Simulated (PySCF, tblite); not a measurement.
# C6H8: protonation

Aim: compute the protonation of C6H8 (`CC=C=C=CC`).

Programs: tblite 0.8.0 and PySCF 2.14.0, with routines of our own; each step states its level. All values are computed. Atoms count from 0.

### 1 The starting structure

14 atoms, charge 0, multiplicity 1; geometry from: start built from the parent or by distance geometry.

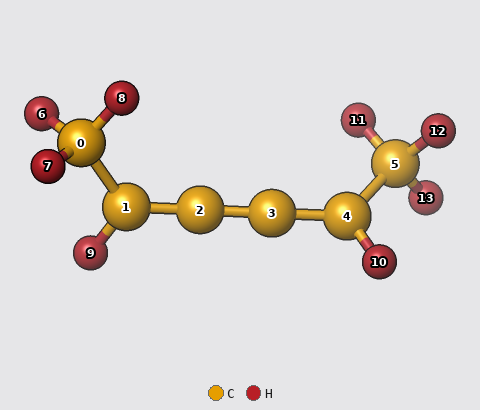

The starting geometry (carbon amber, hydrogen red).

### 2 Relaxing the molecule with GFN2-xTB

Job settings and geometry (Å):

```
{"job": {"kind": "relax", "xc": "GFN2-xTB", "basis": "xTB"}, "charge": 0, "multiplicity": 1}
C      2.855000     0.310700     0.334200
C      1.840900    -0.696200    -0.138700
C      0.606500    -0.484300    -0.328100
C     -0.578600    -0.252400    -0.550500
C     -1.841900    -0.043200    -0.734700
C     -2.859600     0.245700     0.305100
H      3.281000     0.017000     1.281700
H      3.654300     0.422500    -0.391400
H      2.385800     1.293300     0.473400
H      2.217100    -1.714300    -0.269800
H     -2.202600    -0.060000    -1.778400
H     -2.412200     0.238100     1.314000
H     -3.313300     1.230700     0.159000
H     -3.633800    -0.508500     0.279800
```

On the command line:

```console
OMP_NUM_THREADS=1 python redox_run.py task.json out
```

One launch serves the whole session: the jobs run in the order shown.

The program printed:

```text
step      E/eV     max force
  0    -456.20686    4.491
  1    -456.40547    3.233
  2    -456.46898    2.571
  3    -456.56679    1.268
  4    -456.68942    0.988
  5    -456.79576    1.308
  6    -456.88851    1.074
  7    -456.96929    0.776
  8    -457.04792    0.685
  9    -457.09763    0.524
 10    -457.14142    0.575
 11    -457.19536    0.655
 12    -457.27968    0.868
 13    -457.36564    0.802
 14    -457.42880    0.673
 15    -457.50065    0.725
 16    -457.56151    0.780
 17    -457.59919    0.541
 18    -457.63524    0.281
 19    -457.65338    0.201
 20    -457.66292    0.166
 21    -457.66832    0.159
 22    -457.67298    0.145
 23    -457.67614    0.130
 24    -457.67774    0.066
 25    -457.67849    0.058
 26    -457.67906    0.057
 27    -457.67970    0.051
 28    -457.68035    0.048
 29    -457.68097    0.053
 30    -457.68152    0.055
 31    -457.68200    0.057
 32    -457.68245    0.059
 33    -457.68293    0.053
 34    -457.68346    0.064
 35    -457.68410    0.078
 36    -457.68507    0.109
 37    -457.68687    0.185
 38    -457.69013    0.268
 39    -457.69470    0.296
 40    -457.70017    0.227
 41    -457.70408    0.152
 42    -457.70616    0.132
 43    -457.70796    0.179
 44    -457.71051    0.167
 45    -457.71274    0.097
 46    -457.71421    0.065
 47    -457.71474    0.051
 48    -457.71542    0.057
 49    -457.71571    0.044
 50    -457.71585    0.025
 51    -457.71593    0.019
 52    -457.71597    0.015
 53    -457.71601    0.017
 54    -457.71610    0.026
 55    -457.71622    0.033
 56    -457.71638    0.030
 57    -457.71653    0.032
 58    -457.71671    0.034
 59    -457.71694    0.035
 60    -457.71718    0.034
 61    -457.71735    0.025
 62    -457.71744    0.021
 63    -457.71749    0.022
 64    -457.71755    0.022
 65    -457.71763    0.023
 66    -457.71773    0.026
 67    -457.71782    0.028
 68    -457.71790    0.027
 69    -457.71802    0.035
 70    -457.71818    0.030
 71    -457.71835    0.030
 72    -457.71850    0.027
 73    -457.71865    0.028
 74    -457.71882    0.028
 75    -457.71901    0.025
 76    -457.71915    0.025
 77    -457.71920    0.014
 78    -457.71923    0.015
 79    -457.71925    0.010
```

Hardware: 1 thread of Arm Neoverse N1, shared host.

Along the way: (not every step is listed)

```
step  energy from step 0 (eV)  largest force (eV/Å)
   0                   0.0000                4.4912
   1                  -0.1986                3.2331
   2                  -0.2621                2.5709
   3                  -0.3599                1.2683
   4                  -0.4826                0.9878
   5                  -0.5889                1.3080
   6                  -0.6816                1.0741
   7                  -0.7624                0.7764
   8                  -0.8411                0.6846
  14                  -1.2219                0.6731
  20                  -1.4561                0.1663
  26                  -1.4722                0.0572
  32                  -1.4756                0.0587
  38                  -1.4833                0.2677
  44                  -1.5036                0.1668
  50                  -1.5090                0.0249
  56                  -1.5095                0.0305
  62                  -1.5106                0.0209
  68                  -1.5110                0.0268
  74                  -1.5120                0.0280
  75                  -1.5122                0.0250
  76                  -1.5123                0.0252
  77                  -1.5123                0.0145
  78                  -1.5124                0.0154
  79                  -1.5124                0.0095
```

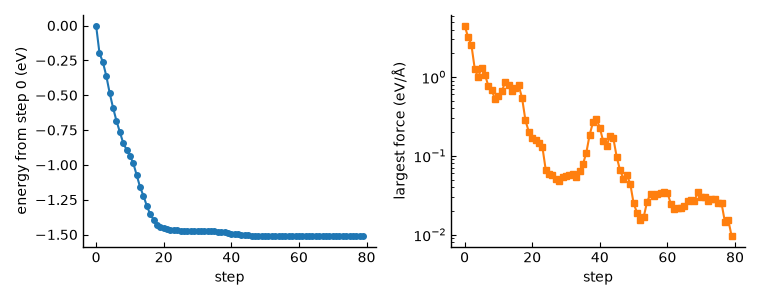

Energy and force, step by step.

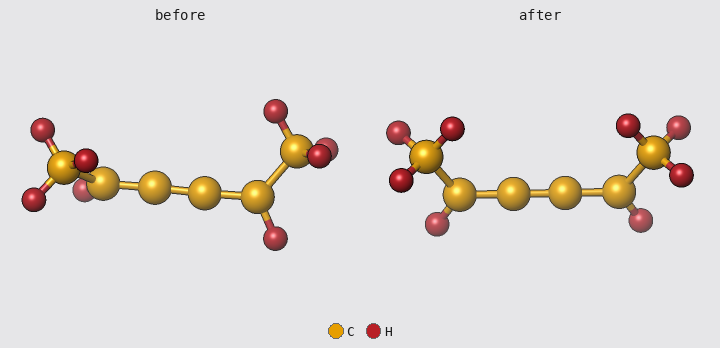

Before and after, at one scale.

Distances of close pairs at the start and the end, largest changes first:

```
  bond  before (Å)  after (Å)  change (Å)
 C1–C2       1.267      1.311      +0.045
 C2–C3       1.228      1.258      +0.030
C4–H10       1.104      1.084      -0.021
 C3–C4       1.294      1.311      +0.018
C5–H11       1.104      1.087      -0.017
 C4–C5       1.483      1.495      +0.011
 C0–H6       1.080      1.091      +0.011
 C0–H8       1.098      1.087      -0.011
```

The end geometry stands in the next job.

### 3 Harmonic vibrations with GFN2-xTB

Job settings and geometry (Å):

```
{"job": {"kind": "ir", "xc": "GFN2-xTB", "basis": "xTB"}, "charge": 0, "multiplicity": 1}
C      2.756394     0.216182     0.557449
C      1.942599    -0.552755    -0.433156
C      0.634699    -0.495898    -0.510717
C     -0.619761    -0.435173    -0.580345
C     -1.927719    -0.369270    -0.649204
C     -2.768710     0.479749     0.248576
H      3.332144    -0.468396     1.181749
H      3.463486     0.864598     0.038584
H      2.120803     0.825017     1.195703
H      2.494143    -1.188645    -1.115624
H     -2.457659    -0.953949    -1.391811
H     -2.150627     1.027342     0.955607
H     -3.346361     1.191675    -0.342214
H     -3.474789    -0.141421     0.801073
```

The program printed:

```text
mode    cm-1     km/mol
  1      91.7      0.95
  2     116.1      1.65
  3     130.6      0.01
  4     172.7      0.29
  5     208.7      0.08
  6     225.3      0.00
  7     463.8      0.00
  8     467.3      0.41
  9     475.3      2.33
 10     671.9     23.20
 11     800.6      0.04
 12     817.8      0.00
 13     976.3     65.94
 14    1012.4      5.44
 15    1023.5      0.00
 16    1068.3      2.60
 17    1086.3     10.50
 18    1143.6      6.03
 19    1235.7     25.75
 20    1342.3      1.61
 21    1393.7      0.04
 22    1394.9      3.05
 23    1475.1      0.20
 24    1476.1      7.85
 25    1479.4     14.83
 26    1485.5      1.21
 27    1733.7      3.22
 28    2189.9      3.74
 29    2983.1     20.61
 30    2983.8     44.32
 31    2999.4     80.28
 32    3000.2     19.62
 33    3019.3     20.32
 34    3020.7     35.83
 35    3046.2     27.74
 36    3047.5     53.80
ZPE 300.615  H(298)-E 323.855  G(298)-E 219.350 kJ/mol  S 350.51 J/(mol K)
```

The strongest bands and the atoms that carry them (share of the mass-weighted mode):

```
cm⁻¹  km/mol                                atoms
 672    23.2  H10 32 %, H9 32 %, C4 10 %, C1 10 %
 976    65.9                     C5 13 %, C0 13 %
1236    25.8                    H9 39 %, H10 39 %
2984    44.3                   H13 45 %, H12 43 %
2999    80.3                     H7 45 %, H6 39 %
3021    35.8                    H10 69 %, H9 18 %
3046    27.7                              H8 83 %
3048    53.8                             H11 83 %
```

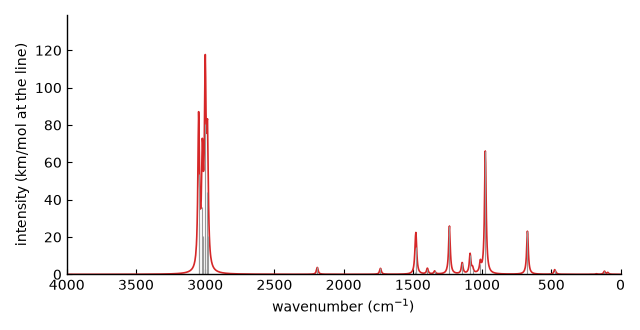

The infrared spectrum from these modes, unscaled. Lines are broadened to a width of 14 cm⁻¹ (Lorentzian).

### 4 Relaxing the molecule at PBE0-D3(BJ)/def2-SVP

Settings changed since step 3:

```diff
@@ -1,2 +1,2 @@
-{"job": {"kind": "ir", "xc": "GFN2-xTB", "basis": "xTB"}, "charge": 0, "multiplicity": 1}
+{"job": {"xc": "PBE0", "basis": "def2-SVP", "d3": "d3bj", "grid": 1, "kind": "geom"}, "charge": 0, "multiplicity": 1}
 C      2.756394     0.216182     0.557449
```

The program printed:

```text
step   0  E = -232.91325047  max force = 0.011533
step   1  E = -232.91506230  max force = 0.002383
step   2  E = -232.91508793  max force = 0.000134
step   3  E = -232.91508995  max force = 0.000141
optimisation converged
```

It took 29 s on 1 thread of Arm Neoverse N1, shared host; peak memory 0.51 GiB.

Along the way:

```
step  energy from step 0 (eV)  largest force component (eV/Å)
   0                   0.0000                          0.5931
   1                  -0.0493                          0.1225
   2                  -0.0500                          0.0069
   3                  -0.0501                          0.0073
```

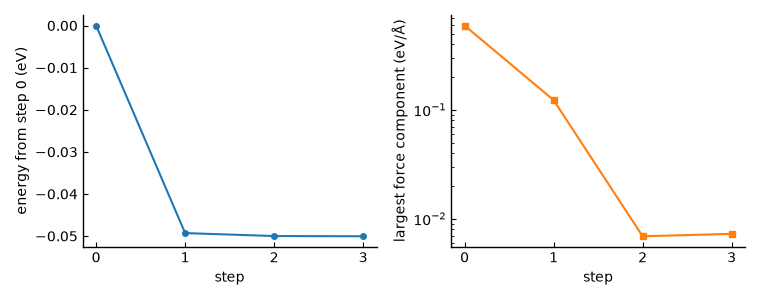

Energy and largest force along the relaxation.

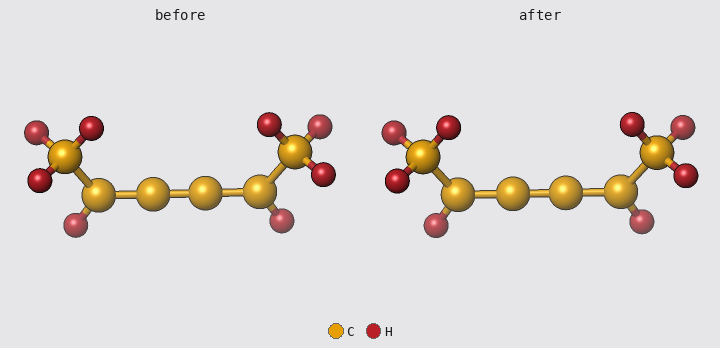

Before and after, at one scale.

Close pairs (by a distance rule), those that changed most:

```
  bond  before (Å)  after (Å)  change (Å)
 C2–C3       1.258      1.274      +0.016
C4–H10       1.084      1.099      +0.015
 C1–H9       1.084      1.099      +0.015
C5–H12       1.091      1.103      +0.012
 C0–H7       1.091      1.103      +0.012
C5–H13       1.091      1.103      +0.012
 C0–H6       1.091      1.103      +0.012
 C3–C4       1.311      1.323      +0.011
```

The next job starts from the end point, and lists it.

```
                         at the end point                 value
  point group (found at 0.08 Å tolerance)                   C2v
rotational constants (GHz, main isotopes)  12.704, 1.380, 1.264
                        dipole moment (D)                  0.44
```

### 5 Single point (C₆H₈): M06-2X/def2-TZVP

Geometry: PBE0-D3(BJ)/def2-SVP.

Job settings and geometry (Å):

```
{"job": {"kind": "sp", "xc": "M06-2X", "basis": "def2-TZVP", "grid": 3}, "charge": 0, "multiplicity": 1}
C      2.802053     0.194568     0.562266
C      1.959369    -0.560446    -0.415935
C      0.640865    -0.492458    -0.496710
C     -0.628720    -0.424210    -0.571115
C     -1.947311    -0.350073    -0.645272
C     -2.812822     0.496686     0.232601
H      3.391878    -0.497017     1.187237
H      3.526284     0.841008     0.038347
H      2.189098     0.823040     1.222244
H      2.483917    -1.220708    -1.120115
H     -2.453510    -0.955361    -1.409713
H     -2.217064     1.063238     0.960861
H     -3.401210     1.210592    -0.368180
H     -3.538879    -0.124753     0.783501
```

The program printed:

```text
coarse grid: 50856 points
cycle   1  E = -233.3061877764  dE =  8.823e-01  |g| = 2.859e-01  |ddm| = 3.353e+00
cycle   2  E = -233.3212231821  dE = -1.504e-02  |g| = 1.924e-01  |ddm| = 5.251e-01
cycle   3  E = -233.3303045979  dE = -9.081e-03  |g| = 6.655e-02  |ddm| = 2.730e-01
cycle   4  E = -233.3312402674  dE = -9.357e-04  |g| = 3.126e-02  |ddm| = 6.507e-02
cycle   5  E = -233.3314763079  dE = -2.360e-04  |g| = 2.404e-03  |ddm| = 2.549e-02
cycle   6  E = -233.3314784475  dE = -2.140e-06  |g| = 1.126e-03  |ddm| = 6.419e-03
final grid: 163176 points
cycle   7  E = -233.3329261497  dE = -1.098e-05  |g| = 1.114e-03  |ddm| = 3.979e-02
cycle   8  E = -233.3329264521  dE = -3.024e-07  |g| = 7.036e-04  |ddm| = 3.587e-03
cycle   9  E = -233.3329265822  dE = -1.301e-07  |g| = 2.640e-04  |ddm| = 1.124e-03
cycle  10  E = -233.3329265975  dE = -1.528e-08  |g| = 1.360e-04  |ddm| = 3.732e-04
cycle  11  E = -233.3329266022  dE = -4.738e-09  |g| = 1.260e-05  |ddm| = 1.384e-04
converged SCF energy = -233.3329266022
```

Wall time 35 s (1 thread of Arm Neoverse N1, shared host); peak memory 0.75 GiB.

(Part 1 of 3 ends here.)
